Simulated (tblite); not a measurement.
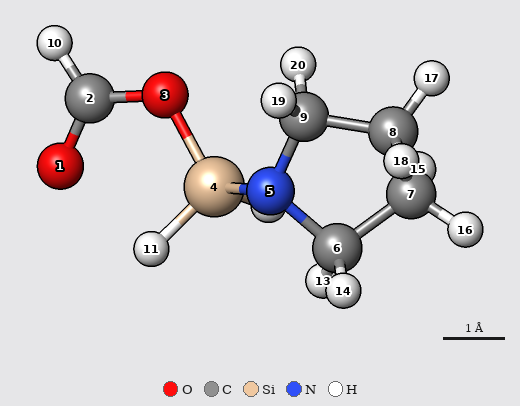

The starting structure (ball-and-stick view, seen at a tilt; atoms are numbered from 1 in the order of the input). Bond lengths as drawn: C–C 1.51 to 1.52 Å, C–H 1.09 to 1.13 Å, C–N 1.42 to 1.47 Å, C–O 1.27 to 1.37 Å, H–Si 1.46 to 1.49 Å, N–Si 1.77 Å and O–Si 1.74 Å.

# Geometry relaxation, with input and output: C5H11NO2Si (part 1 of 4)

The run: geometry relaxation of C5H11NO2Si. Method and program: GFN2-xTB geometry optimisation, gas phase (tblite 0.8.0).

It belongs to a series of runs on one base structure; here: H on Si replaced by OCHO.

**What the program printed**
```
step      E/eV     max force
  0    -793.06234    4.759
  1    -793.41849    5.148
  2    -793.61971    1.264
  3    -793.71337    1.063
  4    -793.89074    0.650
  5    -793.93056    0.544
  6    -793.99908    0.514
  7    -794.02918    0.528
  8    -794.06749    0.404
  9    -794.08846    0.293
 10    -794.11005    0.321
 11    -794.12938    0.337
 12    -794.14593    0.318
 13    -794.15747    0.251
 14    -794.16920    0.285
 15    -794.18236    0.314
 16    -794.19491    0.252
 17    -794.20438    0.194
 18    -794.21124    0.174
 19    -794.21721    0.159
 20    -794.22249    0.152
 21    -794.22624    0.138
 22    -794.22909    0.113
 23    -794.23226    0.133
 24    -794.23617    0.129
 25    -794.24038    0.141
 26    -794.24449    0.149
 27    -794.24889    0.146
 28    -794.25419    0.168
 29    -794.26014    0.173
 30    -794.26593    0.195
 31    -794.27139    0.209
 32    -794.27640    0.205
 33    -794.28082    0.225
 34    -794.28469    0.152
 35    -794.28785    0.308
 36    -794.29043    0.287
 37    -794.29334    0.151
 38    -794.29561    0.069
 39    -794.29735    0.068
 40    -794.29838    0.067
 41    -794.29931    0.092
 42    -794.29992    0.063
 43    -794.30047    0.039
 44    -794.30079    0.036
 45    -794.30101    0.047
 46    -794.30120    0.047
 47    -794.30140    0.034
 48    -794.30158    0.032
 49    -794.30175    0.026
 50    -794.30189    0.023
 51    -794.30203    0.021
 52    -794.30217    0.024
 53    -794.30227    0.021
 54    -794.30235    0.019
 55    -794.30242    0.018
 56    -794.30248    0.016
 57    -794.30254    0.021
 58    -794.30259    0.019
 59    -794.30264    0.015
 60    -794.30269    0.016
 61    -794.30274    0.023
 62    -794.30280    0.033
 63    -794.30288    0.027
 64    -794.30296    0.022
 65    -794.30303    0.021
 66    -794.30309    0.018
 67    -794.30315    0.026
 68    -794.30322    0.022
 69    -794.30329    0.026
 70    -794.30335    0.024
 71    -794.30341    0.018
 72    -794.30347    0.021
 73    -794.30355    0.021
 74    -794.30364    0.033
 75    -794.30375    0.036
 76    -794.30389    0.032
 77    -794.30404    0.030
 78    -794.30417    0.024
 79    -794.30429    0.026
 80    -794.30443    0.032
 81    -794.30460    0.032
 82    -794.30480    0.034
 83    -794.30506    0.041
 84    -794.30538    0.044
 85    -794.30577    0.039
 86    -794.30618    0.037
 87    -794.30655    0.051
 88    -794.30683    0.054
 89    -794.30714    0.049
 90    -794.30750    0.059
 91    -794.30802    0.034
 92    -794.30818    0.038
 93    -794.30837    0.030
 94    -794.30862    0.035
 95    -794.30885    0.058
 96    -794.30905    0.036
 97    -794.30921    0.026
 98    -794.30935    0.026
 99    -794.30969    0.039
100    -794.31010    0.058
101    -794.31067    0.062
102    -794.31121    0.051
103    -794.31174    0.056
104    -794.31230    0.091
105    -794.31331    0.086
106    -794.31607    0.158
107    -794.31757    0.130
108    -794.31895    0.211
109    -794.31978    0.247
110    -794.32161    0.109
111    -794.32249    0.133
112    -794.32326    0.095
113    -794.32412    0.130
114    -794.32486    0.068
115    -794.32537    0.057
116    -794.32605    0.056
117    -794.32662    0.087
118    -794.32748    0.098
119    -794.32844    0.076
120    -794.32914    0.087
121    -794.32953    0.062
122    -794.32989    0.048
123    -794.33020    0.054
124    -794.33058    0.070
125    -794.33101    0.035
126    -794.33118    0.066
127    -794.33131    0.034
128    -794.33140    0.019
129    -794.33148    0.020
130    -794.33156    0.017
131    -794.33163    0.026
132    -794.33170    0.022
133    -794.33176    0.015
134    -794.33180    0.011
135    -794.33183    0.009
```

**Trajectory as extended XYZ (Å, eV, eV/Å), 41 of the 136 frames kept, from step=0 to step=135**
```
20
Properties=species:S:1:pos:R:3:forces:R:3 step=0 energy=-793.06234
O     4.1798    0.0734   -0.6419   -1.4010   2.5210   3.7590
C     3.7127    0.7307    0.3376   -0.5740  -3.1060  -3.5600
O     2.3733    0.6552    0.6385    2.0070  -0.0760  -0.8330
Si    1.3826   -0.3208   -0.4091    0.3960   0.3150  -0.3120
N    -0.2334    0.3259   -0.7035    1.8590  -1.2600   0.0840
C    -1.1145   -0.8202   -0.9625    0.5160  -0.1940  -0.2590
C    -1.9234   -0.9577    0.3145   -1.5290  -0.6750  -1.0740
C    -2.1635    0.4961    0.6343   -0.7680  -0.2360   0.0500
C    -0.8026    1.0880    0.3494   -1.1070   2.4890   0.8040
H     4.4125    1.3243    0.9517   -0.9230  -0.0310   0.0720
H     2.0681   -0.3857   -1.7010   -0.3560   0.0960   0.0960
H     1.2737   -1.6988    0.1533    0.3820   0.5430   0.2610
H    -0.4585   -1.6861   -1.1257   -0.7250   0.0480  -0.4750
H    -1.7641   -0.6272   -1.8488    0.4770  -0.0910   0.5540
H    -1.4048   -1.5023    1.0997    0.0270   0.0600  -0.0800
H    -2.8973   -1.4337    0.0565    0.6280  -0.1310   0.5110
H    -2.5009    0.6034    1.6699   -0.0920   0.3900  -0.3330
H    -2.8936    0.8888   -0.1156    0.3080  -0.1730   0.8610
H    -1.0108    2.1464    0.0002    0.7150  -0.6450   0.3800
H    -0.2406    1.1111    1.2995    0.1590   0.1550  -0.5050
20
Properties=species:S:1:pos:R:3:forces:R:3 step=3 energy=-793.71337
O     4.1789    0.0937   -0.6107   -0.0250   0.2610   0.4940
C     3.6860    0.6952    0.3108    0.4400  -0.5750  -0.7780
O     2.4118    0.6473    0.6096   -0.2510  -0.1150  -0.2140
Si    1.4073   -0.3138   -0.4128    0.3040  -0.0420   0.0110
N    -0.1917    0.2994   -0.6773    0.1580  -0.1310   0.6720
C    -1.0980   -0.8214   -0.9651    0.2290   0.0760   0.1500
C    -1.9480   -0.9705    0.2887   -0.0950  -0.0290  -0.1360
C    -2.1805    0.4871    0.6341    0.0020  -0.0730   0.0690
C    -0.8293    1.1305    0.3655    0.0100  -0.1610  -0.0360
H     4.3610    1.3168    0.9503   -0.8700  -0.0400   0.1140
H     2.0562   -0.3820   -1.7029   -0.1200   0.0660  -0.2400
H     1.2925   -1.6757    0.1648    0.4370   0.3520   0.2680
H    -0.4830   -1.6927   -1.1470   -0.2500  -0.2700  -0.3750
H    -1.7448   -0.6272   -1.8316    0.2910   0.1810   0.0910
H    -1.4104   -1.4957    1.0877   -0.1080   0.0960  -0.2380
H    -2.8927   -1.4503    0.0700   -0.0920  -0.3880   0.0990
H    -2.5079    0.6182    1.6611   -0.1740   0.1860  -0.0440
H    -2.8913    0.8865   -0.0870   -0.2640   0.0920   0.2460
H    -0.9863    2.1437    0.0069    0.3100   0.2360  -0.0340
H    -0.2348    1.1217    1.2820    0.0700   0.2790  -0.1180
20
Properties=species:S:1:pos:R:3:forces:R:3 step=7 energy=-794.02918
O     4.2392    0.0706   -0.6126   -0.1340   0.0990   0.2930
C     3.6766    0.6517    0.2657    0.0510   0.3510   0.3910
O     2.3961    0.6274    0.5476    0.0790  -0.0880  -0.4040
Si    1.4420   -0.3337   -0.4366    0.1140  -0.2620  -0.1470
N    -0.1555    0.2411   -0.5728   -0.1320   0.0430  -0.0900
C    -1.0707   -0.8274   -0.9474   -0.3180  -0.0150  -0.0770
C    -1.9772   -0.9760    0.2715    0.0950   0.0270   0.0480
C    -2.1972    0.4924    0.6376   -0.0510   0.0170   0.0130
C    -0.8227    1.1337    0.3754   -0.1520  -0.1100   0.0950
H     4.1908    1.3241    0.9924    0.0210  -0.1620  -0.2210
H     2.0253   -0.3669   -1.7667   -0.1020  -0.0150  -0.1050
H     1.4099   -1.6253    0.2406    0.3350  -0.2020   0.1360
H    -0.5329   -1.7378   -1.2162   -0.0200   0.1040   0.1460
H    -1.6731   -0.5568   -1.8199    0.0330   0.2730  -0.0540
H    -1.4217   -1.4888    1.0562   -0.0080   0.0080   0.0940
H    -2.8997   -1.5261    0.0808    0.0760   0.1270  -0.0680
H    -2.5410    0.6495    1.6598    0.0890  -0.0820  -0.0130
H    -2.9502    0.9098   -0.0352    0.0900   0.0500   0.0090
H    -0.9209    2.1584   -0.0065    0.0170  -0.2090  -0.2000
H    -0.2221    1.1909    1.2832   -0.0840   0.0460   0.1530
20
Properties=species:S:1:pos:R:3:forces:R:3 step=10 energy=-794.11005
O     4.2561    0.0712   -0.5763    0.1280   0.0400   0.1110
C     3.6682    0.6662    0.2767   -0.1070  -0.1280  -0.1260
O     2.3828    0.6208    0.4846   -0.1970   0.2000   0.0250
Si    1.4444   -0.3825   -0.4688    0.0350  -0.0630   0.0730
N    -0.1560    0.2151   -0.5553    0.2160  -0.0450   0.1980
C    -1.0962   -0.8285   -0.9499    0.2130   0.2400   0.0190
C    -1.9836   -0.9721    0.2781   -0.0260   0.0050  -0.1170
C    -2.2075    0.4994    0.6413    0.0610  -0.1440   0.0460
C    -0.8220    1.1218    0.3894    0.0220  -0.0450  -0.0770
H     4.1552    1.3290    1.0034    0.1380   0.1440   0.1000
H     2.0000   -0.3662   -1.8149   -0.1250  -0.1320  -0.0240
H     1.5086   -1.6427    0.2885    0.1760  -0.0430  -0.1420
H    -0.5526   -1.7366   -1.2172   -0.1800   0.0830   0.0270
H    -1.6482   -0.4840   -1.8305   -0.1670  -0.0530   0.0750
H    -1.4224   -1.4887    1.0638   -0.0750   0.1240  -0.0720
H    -2.8911   -1.5324    0.0716   -0.1370   0.0850   0.0330
H    -2.5412    0.6446    1.6659    0.0310  -0.0390   0.0560
H    -2.9646    0.9286   -0.0231    0.1840  -0.0230   0.0330
H    -0.8999    2.1254   -0.0426   -0.0460  -0.0720  -0.0970
H    -0.2351    1.2223    1.3121   -0.1430  -0.1330  -0.1400
20
Properties=species:S:1:pos:R:3:forces:R:3 step=14 energy=-794.16920
O     4.2869    0.0720   -0.5263   -0.1170  -0.0730   0.0490
C     3.6498    0.6768    0.2838    0.1290   0.1800   0.1000
O     2.3544    0.6564    0.4315    0.1720   0.0890  -0.0030
Si    1.4653   -0.4271   -0.4778    0.0980   0.1430   0.0690
N    -0.1245    0.1805   -0.5053   -0.1210  -0.0880  -0.0590
C    -1.0922   -0.7982   -0.9498   -0.1830  -0.2180   0.0100
C    -1.9961   -0.9668    0.2631   -0.0410   0.0350   0.0770
C    -2.2036    0.4904    0.6520    0.0120   0.1230  -0.0250
C    -0.8173    1.1065    0.3871    0.0350   0.0070   0.0390
H     4.1326    1.3504    1.0208   -0.1310   0.0130  -0.0180
H     1.9514   -0.3985   -1.8550   -0.0520  -0.1750   0.0670
H     1.6276   -1.6686    0.2938    0.0880  -0.0520  -0.1760
H    -0.6002   -1.7246   -1.2220    0.0500  -0.0880  -0.1540
H    -1.6556   -0.4318   -1.8174    0.0090   0.0490   0.0780
H    -1.4368   -1.4694    1.0535   -0.0070  -0.1000  -0.0360
H    -2.9114   -1.5195    0.0673   -0.0500   0.0770  -0.0540
H    -2.5324    0.6305    1.6805    0.0660  -0.0420  -0.0080
H    -2.9442    0.9402   -0.0071   -0.0600   0.0440  -0.0300
H    -0.8940    2.0864   -0.0911   -0.0420   0.0300  -0.0130
H    -0.2648    1.2251    1.3155    0.1420   0.0460   0.0850
20
Properties=species:S:1:pos:R:3:forces:R:3 step=17 energy=-794.20438
O     4.2944    0.0593   -0.4876   -0.0650   0.0420   0.1120
C     3.6541    0.7010    0.2909   -0.0040   0.0320   0.1000
O     2.3559    0.7038    0.4086   -0.0380  -0.0870  -0.1110
Si    1.4881   -0.4282   -0.4681   -0.0500  -0.0050  -0.0510
N    -0.1166    0.1408   -0.4777   -0.0540   0.0680  -0.0350
C    -1.1056   -0.8075   -0.9457   -0.0200  -0.0280  -0.0250
C    -2.0150   -0.9600    0.2619    0.0480  -0.0740   0.0190
C    -2.1962    0.5014    0.6560   -0.0650  -0.1210  -0.0130
C    -0.8019    1.0996    0.3865   -0.1280  -0.0710   0.0770
H     4.1049    1.3780    1.0388    0.0890   0.0710  -0.0520
H     1.9110   -0.4538   -1.8673    0.0480  -0.0670   0.0850
H     1.7171   -1.6914    0.2586    0.0450   0.0900  -0.0970
H    -0.6267   -1.7316   -1.2532   -0.0150  -0.0500  -0.0470
H    -1.6655   -0.3968   -1.7937    0.0340   0.0300  -0.0270
H    -1.4494   -1.4730    1.0391   -0.0940  -0.1370   0.0630
H    -2.9388   -1.4963    0.0576   -0.0240   0.0770   0.0090
H    -2.5162    0.6151    1.6912    0.0420   0.0760  -0.0630
H    -2.9385    0.9542   -0.0017   -0.0200   0.0750   0.0750
H    -0.8988    2.0659   -0.1212    0.1360  -0.0330   0.0640
H    -0.2616    1.2302    1.3239    0.1340   0.1130  -0.0830
20
Properties=species:S:1:pos:R:3:forces:R:3 step=20 energy=-794.22249
O     4.2964    0.0558   -0.4512    0.0990   0.0030   0.0740
C     3.6510    0.7173    0.3058   -0.0850  -0.0750  -0.0840
O     2.3501    0.7214    0.3813   -0.0890   0.0500   0.0770
Si    1.4919   -0.4327   -0.4714   -0.0760  -0.0160  -0.0340
N    -0.1180    0.1237   -0.4661    0.0330  -0.0280  -0.0110
C    -1.1143   -0.8147   -0.9466    0.0770   0.0660   0.0020
C    -2.0225   -0.9658    0.2621   -0.0510  -0.0220  -0.0410
C    -2.1985    0.4954    0.6580    0.0750   0.0230   0.0510
C    -0.8037    1.0887    0.3939    0.1280   0.0150  -0.0800
H     4.0979    1.4046    1.0441    0.0180   0.0850  -0.0120
H     1.8949   -0.4922   -1.8690    0.0860  -0.0020  -0.0550
H     1.7779   -1.6934    0.2311   -0.0120   0.0460   0.0050
H    -0.6455   -1.7400   -1.2759   -0.0490   0.0510   0.0210
H    -1.6649   -0.3705   -1.7847    0.0010  -0.0560  -0.0220
H    -1.4695   -1.4936    1.0400   -0.1070  -0.0800   0.0140
H    -2.9573   -1.4761    0.0527   -0.0580  -0.0310  -0.0050
H    -2.5040    0.6160    1.6926   -0.0410   0.0310   0.0740
H    -2.9391    0.9710    0.0122    0.0130  -0.0360   0.0590
H    -0.8832    2.0476   -0.1306    0.0340  -0.0040   0.0480
H    -0.2449    1.2483    1.3187    0.0050  -0.0200  -0.0820
20
Properties=species:S:1:pos:R:3:forces:R:3 step=24 energy=-794.23617
O     4.3103    0.0507   -0.4072   -0.1010  -0.0330   0.0330
C     3.6379    0.7275    0.3125    0.0680   0.0860   0.0640
O     2.3349    0.7381    0.3688    0.0690  -0.0650  -0.0750
Si    1.4948   -0.4370   -0.4831    0.1230  -0.0020  -0.0380
N    -0.1141    0.1055   -0.4608   -0.0110   0.0140  -0.0350
C    -1.1182   -0.8134   -0.9457   -0.1140  -0.0540   0.0060
C    -2.0380   -0.9698    0.2590   -0.0030   0.0470   0.0480
C    -2.1860    0.4951    0.6717   -0.0230  -0.0150   0.0200
C    -0.7873    1.0814    0.3879   -0.0720  -0.0010   0.0610
H     4.0833    1.4382    1.0371   -0.1130   0.0340  -0.0460
H     1.9028   -0.5204   -1.8812    0.0620   0.0590  -0.0190
H     1.8209   -1.6857    0.2139   -0.0440  -0.0300   0.0640
H    -0.6675   -1.7391   -1.2896    0.0360  -0.0470   0.0420
H    -1.6636   -0.3616   -1.7826   -0.0370   0.0000  -0.0190
H    -1.5121   -1.5268    1.0380   -0.0420  -0.0020  -0.0500
H    -2.9831   -1.4651    0.0448    0.0080   0.0740  -0.0570
H    -2.4981    0.6223    1.7071    0.1020  -0.0300   0.0080
H    -2.9340    0.9754    0.0377    0.0430   0.0020   0.0050
H    -0.8643    2.0394   -0.1336   -0.0250   0.0300  -0.0740
H    -0.2239    1.2560    1.3024    0.0740  -0.0660   0.0650
20
Properties=species:S:1:pos:R:3:forces:R:3 step=27 energy=-794.24889
O     4.3106    0.0395   -0.3588    0.0190  -0.0460  -0.0150
C     3.6303    0.7465    0.3230   -0.0250  -0.0680  -0.0350
O     2.3278    0.7467    0.3555   -0.0300   0.0120  -0.0640
Si    1.5079   -0.4405   -0.5017   -0.0980  -0.0300   0.0170
N    -0.1126    0.0916   -0.4705    0.0090   0.0150   0.0500
C    -1.1357   -0.8180   -0.9444    0.1330   0.0100  -0.0240
C    -2.0564   -0.9665    0.2623    0.0360  -0.0430  -0.0780
C    -2.1711    0.4961    0.6908   -0.0170  -0.0420  -0.0450
C    -0.7725    1.0767    0.3862   -0.0040  -0.0380   0.0230
H     4.0598    1.4833    1.0215   -0.0550   0.1280   0.0450
H     1.9314   -0.5331   -1.8971    0.0240   0.0910   0.0320
H     1.8407   -1.6836    0.2084   -0.0630   0.0110   0.0240
H    -0.6806   -1.7415   -1.2882   -0.0300  -0.0990   0.0370
H    -1.6729   -0.3624   -1.7867   -0.0440  -0.0230   0.0510
H    -1.5634   -1.5638    1.0301    0.0660   0.0440  -0.0040
H    -3.0080   -1.4395    0.0255   -0.0350   0.1320  -0.0340
H    -2.4749    0.6223    1.7285    0.1310  -0.0280   0.0070
H    -2.9197    0.9765    0.0619   -0.0190   0.1040  -0.0020
H    -0.8539    2.0354   -0.1436   -0.0040  -0.1000   0.0400
H    -0.1919    1.2450    1.2943    0.0090  -0.0310  -0.0260
```

Run time: the GFN2-xTB geometry optimisation behind this (20 atoms in its input) took 1.8 s (wall time) on one thread of Arm Neoverse N1, with a peak memory of 0.18 GiB. The host was shared, so the time is rough.
